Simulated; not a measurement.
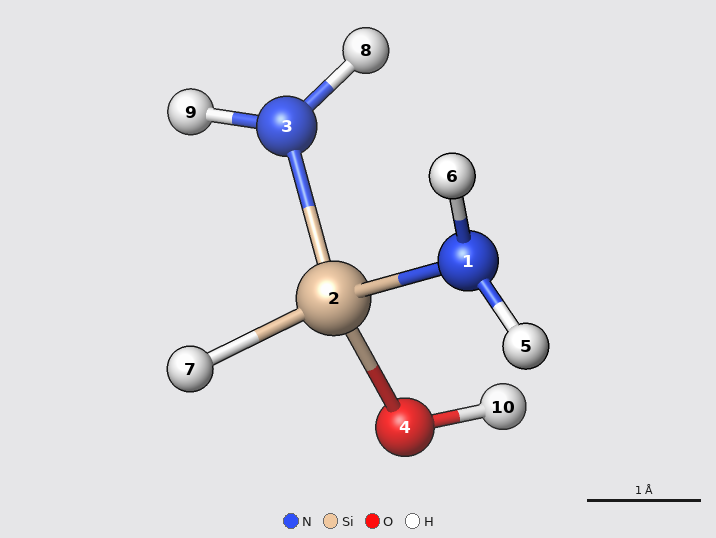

Figure made from data computed with an electronic-structure code.

The atoms are numbered. State: charge +1, doublet. Geometry: the geometry of the neutral molecule.

Give the bond lengths.

```csv
bond,length (Å)
N1–Si2,1.713
N1–H5,1.007
N1–H6,1.007
Si2–N3,1.706
Si2–O4,1.648
Si2–H7,1.482
N3–H8,1.007
N3–H9,1.006
O4–H10,0.959
```

Run time: the PBE-D4/def2-TZVPP run behind this (10 atoms in its input) needed 32 s on 2 threads (processor not recorded). The program was a development build.
